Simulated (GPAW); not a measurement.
# Li chain with a Si atom on top of one atom: one junction, four ways to compute it

The conductance of a Li chain with a Si atom on top of one atom at zero bias, for electrons of each energy, on one geometry (GPAW), by PBE and DZP basis; PBE and SZP basis; PBE and SZ basis; RPBE and DZP basis. SZ, SZP and DZP are atomic-orbital bases of growing size. The atoms stand where they were built, without relaxation. Both spins are treated alike.

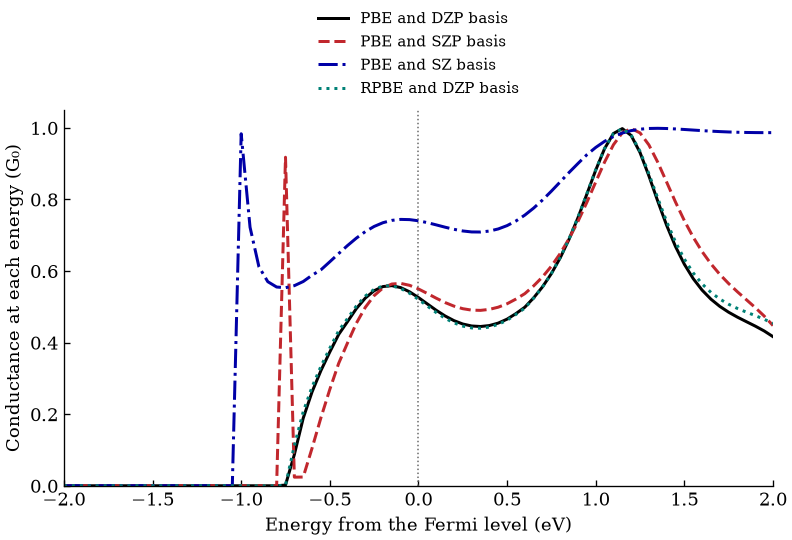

| run | conductance at the Fermi level (G₀ = 2e²/h) |
| --- | --- |
| PBE and DZP basis | 0.526 |
| PBE and SZP basis | 0.550 |
| PBE and SZ basis | 0.740 |
| RPBE and DZP basis | 0.521 |

At the Fermi level the largest conductance, 0.740 G₀ (PBE and SZ basis), is 1.4 times the smallest, 0.521 G₀ (RPBE and DZP basis). The largest difference from the first one anywhere in the window is 0.98 G₀. Peaks and dips narrower than the step between energies can be missed or misdrawn.

Wall times in the study that this comes from, which may hold more runs than are used here (GPAW, transmission, Li11Si, 12 atoms, k-mesh 1×1×3, transverse mesh 1×1), all on 1 thread of Arm Neoverse V2, shared host:

| level | basis | wall time |
| --- | --- | --- |
| PBE, LCAO | dzp | 28 s |
| PBE, LCAO | szp(dzp) | 25 s |
| PBE, LCAO | sz(dzp) | 19 s |
| RPBE, LCAO | dzp | 27 s |
